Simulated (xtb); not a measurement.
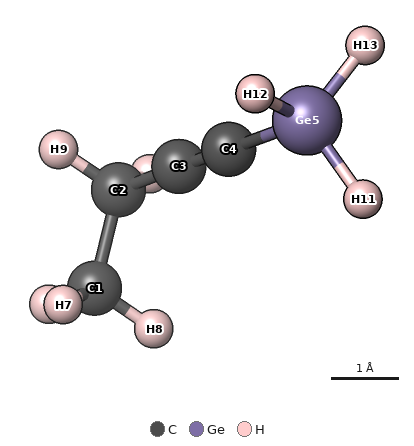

The structure (ball-and-stick view, seen at a tilt; atoms are numbered from 1 in the order of the input). Sticks mark near contacts.

## Energy and gradient calculation, with input and output: C₄H₈Ge

- system: C₄H₈Ge, multiplicity 3
- method: GFN1-xTB (xtb 6.7.1)

The geometry is that of the parent species in another charge or spin state. The geometry comes from this level: GFN2-xTB.

## The input (struc.xyz)
```
13

C     -0.99552     2.01633     0.62867
C      0.41495     1.42757     0.68467
C      0.44885     0.08870     0.12984
C      0.43878    -1.02566    -0.33237
Ge     0.45918    -2.76570    -1.05676
H     -1.00046     3.01736     1.05454
H     -1.68850     1.39403     1.19035
H     -1.34216     2.07285    -0.40071
H      0.76060     1.38666     1.72206
H      1.10623     2.06105     0.12070
H     -0.58955    -2.87742    -2.11165
H      0.18892    -3.75737     0.02501
H      1.79868    -3.03841    -1.65435
```

## File .CHRG
```
0
```

## File .UHF
```
2
```

Hardware: 1 thread of Intel Xeon @ 2.50GHz (Skylake/Cascade Lake), 96 GiB of memory available, shared host.

Command:
```bash
xtb struc.xyz --json --grad --gfn 1 --parallel 1 > run.log 2> xtb.err
```

## The program's output
```
* xtb version 6.7.1
   ID    Z sym.   atoms
    1    6 C      1-4
    2   32 Ge     5
    3    1 H      6-13

           -------------------------------------------------
          |                Calculation Setup                |
           -------------------------------------------------

          program call               : xtb struc.xyz --json --grad --gfn 1 --parallel 1
          coordinate file            : struc.xyz
          omp threads                :                     1

           -------------------------------------------------
          |                 G F N 1 - x T B                 |
           -------------------------------------------------

      * Hamiltonian:
        H0-scaling (s, p, d)           1.850000    2.250000    2.000000
        zeta-weighting                 0.000000
      * Dispersion:
        s8                             2.400000
        a1                             0.630000
        a2                             5.000000
        s9                             0.000000
      * Repulsion:
        kExp                           1.500000
        rExp                           1.000000
      * Coulomb:
        alpha                          2.000000
        third order                    atomic
        anisotropic                    false
      * Halogen bond correction:
        rad-scale                      1.300000
        damping                        0.440000

          ...................................................
          :                      SETUP                      :
          :.................................................:
          :  # basis functions                  42          :
          :  # atomic orbitals                  41          :
          :  # shells                           27          :
          :  # electrons                        28          :
          :  # halogen bonds                     0          :
          :  max. iterations                   250          :
          :  Hamiltonian                  GFN1-xTB          :
          :  restarted?                      false          :
          :  GBSA solvation                  false          :
          :  PC potential                    false          :
          :  electronic temp.          300.0000000     K    :
          :  accuracy                    1.0000000          :
          :  -> integral cutoff          0.2500000E+02      :
          :  -> integral neglect         0.1000000E-07      :
          :  -> SCF convergence          0.1000000E-05 Eh   :
          :  -> wf. convergence          0.2000000E-04 e    :
          :  Broyden damping             0.4000000          :
          :  net charge                          0          :
          :  unpaired electrons                  2          :
          ...................................................

 iter      E             dE          RMSdq      gap      omega  full diag
   1    -14.3360790 -0.143361E+02  0.773E+00    0.06       0.0  T
   2    -14.3694654 -0.333864E-01  0.513E+00    0.06       1.0  T
   3    -13.8128487  0.556617E+00  0.452E+00    0.01       1.0  T
   4    -14.3184399 -0.505591E+00  0.169E+00    0.10       1.0  T
   5    -14.4160374 -0.975976E-01  0.497E-01    0.06       1.0  T
   6    -14.4165477 -0.510317E-03  0.298E-01    0.06       1.0  T
   7    -14.4180904 -0.154266E-02  0.180E-01    0.05       1.0  T
   8    -14.4184801 -0.389737E-03  0.590E-02    0.05       1.0  T
   9    -14.4185337 -0.535687E-04  0.616E-03    0.05       4.5  T
  10    -14.4185339 -0.250635E-06  0.371E-03    0.05       7.5  T
  11    -14.4185344 -0.439873E-06  0.467E-04    0.05      59.4  T
  12    -14.4185344  0.692010E-09  0.277E-04    0.05     100.2  T
  13    -14.4185344 -0.231885E-08  0.723E-05    0.05     383.7  T
  14    -14.4185344 -0.406839E-10  0.420E-05    0.05     660.7  T

   *** convergence criteria satisfied after 14 iterations ***

         #    Occupation            Energy/Eh            Energy/eV
      -------------------------------------------------------------
         1        2.0000           -0.6719192             -18.2839
       ...           ...                  ...                  ...
         9        2.0000           -0.5101568             -13.8821
        10        2.0000           -0.4771823             -12.9848
        11        2.0000           -0.4767977             -12.9743
        12        2.0000           -0.4733405             -12.8803
        13        1.6179           -0.4514392             -12.2843
        14        1.3821           -0.4505261             -12.2594
        15        0.7424           -0.2338522              -6.3634 (HOMO)
        16        0.2576           -0.2318406              -6.3087 (LUMO)
        17                         -0.1930042              -5.2519
        18                         -0.1928116              -5.2467
        19                         -0.1655213              -4.5041
        20                         -0.1497380              -4.0746
       ...                                ...                  ...
        41                          1.2403520              33.7517
      -------------------------------------------------------------
                  HL-Gap            0.0020116 Eh            0.0547 eV
             Fermi-level           -0.3419145 Eh           -9.3040 eV

 transition dipole moment (au) for excitation:          14          15
     X       Y       Z
   0.1609  -0.0755   0.0678  total (au/Debye):    0.190   0.484
 dE (eV)             :    5.896
 oscillator strength :  0.73931E-02

 SCC (total)                   0 d,  0 h,  0 min,  0.020 sec
 SCC setup                      ...        0 min,  0.000 sec (  0.488%)
 Dispersion                     ...        0 min,  0.000 sec (  0.243%)
 classical contributions        ...        0 min,  0.000 sec (  0.109%)
 integral evaluation            ...        0 min,  0.003 sec ( 16.263%)
 iterations                     ...        0 min,  0.006 sec ( 27.879%)
 molecular gradient             ...        0 min,  0.007 sec ( 34.792%)
 printout                       ...        0 min,  0.004 sec ( 20.164%)

         :::::::::::::::::::::::::::::::::::::::::::::::::::::
         ::                     SUMMARY                     ::
         :::::::::::::::::::::::::::::::::::::::::::::::::::::
         :: total energy             -14.164368006841 Eh    ::
         :: gradient norm              0.264880790198 Eh/a0 ::
         :: HOMO-LUMO gap              0.054739298824 eV    ::
         ::.................................................::
         :: SCC energy               -14.418534382795 Eh    ::
         :: -> electrostatic           0.012739055036 Eh    ::
         :: repulsion energy           0.258199244624 Eh    ::
         :: dispersion energy         -0.004032868670 Eh    ::
         :: halogen bond corr.         0.000000000000 Eh    ::
         :: add. restraining           0.000000000000 Eh    ::
         :: total charge               0.000000000063 e     ::
         :::::::::::::::::::::::::::::::::::::::::::::::::::::

           -------------------------------------------------
          |                Property Printout                |
           -------------------------------------------------

    * Orbital Energies and Occupations

         #    Occupation            Energy/Eh            Energy/eV
      -------------------------------------------------------------
         1        2.0000           -0.6719192             -18.2839
       ...           ...                  ...                  ...
         3        2.0000           -0.6338868             -17.2489
         4        2.0000           -0.6242330             -16.9862
         5        2.0000           -0.5725741             -15.5805
         6        2.0000           -0.5711137             -15.5408
         7        2.0000           -0.5328425             -14.4994
         8        2.0000           -0.5134506             -13.9717
         9        2.0000           -0.5101568             -13.8821
        10        2.0000           -0.4771823             -12.9848
        11        2.0000           -0.4767977             -12.9743
        12        2.0000           -0.4733405             -12.8803
        13        1.6179           -0.4514392             -12.2843
        14        1.3821           -0.4505261             -12.2594
        15        0.7424           -0.2338522              -6.3634 (HOMO)
        16        0.2576           -0.2318406              -6.3087 (LUMO)
        17                         -0.1930042              -5.2519
        18                         -0.1928116              -5.2467
        19                         -0.1655213              -4.5041
        20                         -0.1497380              -4.0746
        21                         -0.1352775              -3.6811
        22                         -0.1297002              -3.5293
        23                         -0.1065256              -2.8987
        24                         -0.0858609              -2.3364
        25                         -0.0722422              -1.9658
        26                         -0.0646207              -1.7584
       ...                                ...                  ...
        41                          1.2403520              33.7517
      -------------------------------------------------------------
                  HL-Gap            0.0020116 Eh            0.0547 eV
             Fermi-level           -0.3419145 Eh           -9.3040 eV

  Mulliken/CM5 charges         n(s)   n(p)   n(d)
     1C    -0.08065 -0.23152   1.012  3.068  0.000
     2C    -0.00768 -0.11232   1.023  2.985  0.000
     3C    -0.02135 -0.03098   1.119  2.902  0.000
     4C    -0.07055 -0.06053   1.198  2.873  0.000
     5Ge    0.00925 -0.20164   1.312  2.174  0.505
     6H     0.03314  0.08472   0.967  0.000  0.000
     7H     0.03798  0.09035   0.962  0.000  0.000
     8H     0.03701  0.08936   0.963  0.000  0.000
     9H     0.05733  0.11240   0.943  0.000  0.000
    10H     0.05691  0.11197   0.943  0.000  0.000
    11H    -0.02099  0.04557   1.021  0.000  0.000
    12H    -0.00952  0.05695   1.010  0.000  0.000
    13H    -0.02086  0.04566   1.021  0.000  0.000

Wiberg/Mayer (AO) data.
largest (>0.10) Wiberg bond orders for each atom

 ---------------------------------------------------------------------------
     #   Z sym  total        # sym  WBO       # sym  WBO       # sym  WBO
 ---------------------------------------------------------------------------
     1   6 C    3.958 --     7 H    0.985     6 H    0.984     8 H    0.984
                             2 C    0.967
     2   6 C    3.966 --     3 C    1.109     1 C    0.967    10 H    0.927
                             9 H    0.927
     3   6 C    3.194 --     4 C    1.849     2 C    1.109     5 Ge   0.127
     4   6 C    3.333 --     3 C    1.849     5 Ge   1.312
     5  32 Ge   4.021 --     4 C    1.312    11 H    0.853    13 H    0.851
                            12 H    0.842     3 C    0.127
     6   1 H    1.002 --     1 C    0.984
     7   1 H    1.005 --     1 C    0.985
     8   1 H    1.007 --     1 C    0.984
     9   1 H    0.976 --     2 C    0.927
    10   1 H    0.976 --     2 C    0.927
    11   1 H    0.928 --     5 Ge   0.853
    12   1 H    0.931 --     5 Ge   0.842
    13   1 H    0.925 --     5 Ge   0.851
 ---------------------------------------------------------------------------

Topologies differ in total number of bonds
Writing topology from bond orders to xtbtopo.mol

 dipole moment from electron density (au)
     X       Y       Z
  -0.0169   0.8600   0.3516  total (Debye):    2.362

           -------------------------------------------------
          | TOTAL ENERGY              -14.164368006841 Eh   |
          | GRADIENT NORM               0.264880790198 Eh/α |
          | HOMO-LUMO GAP               0.054739298824 eV   |
           -------------------------------------------------

------------------------------------------------------------------------
------------------------------------------------------------------------
 total:
 *  cpu-time:     0 d,  0 h,  0 min,  0.028 sec
 * ratio c/w:     1.000 speedup
 SCF:
 *  cpu-time:     0 d,  0 h,  0 min,  0.020 sec
 * ratio c/w:     1.000 speedup
```

## Standard error
```
normal termination of xtb
```

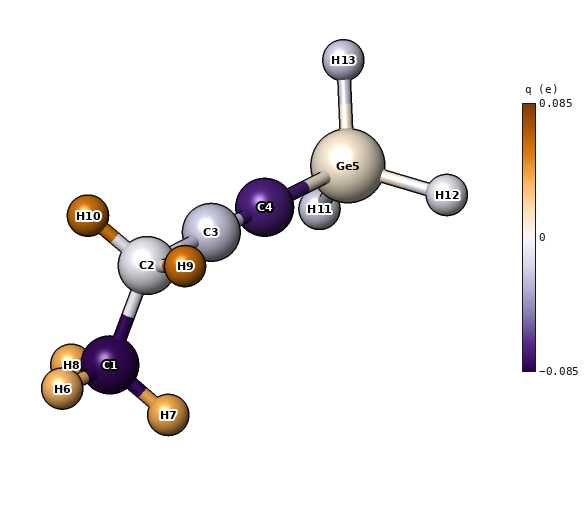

Mulliken charges, as the colour of each atom (ball-and-stick view, seen at a tilt; atoms are numbered from 1 in the order of the input). By element: C −0.08 to −0.01, Ge +0.01 and H −0.02 to +0.06 e.

## Results in brief

- outcome: converged
- electrons treated: 28
- total energy: −14.164368 hartree
- dispersion energy: −0.004033 hartree
- basis functions: 42
- largest force: 9.711 eV/Å
- dipole moment: 2.36 D
- peak memory: 0.069 GiB
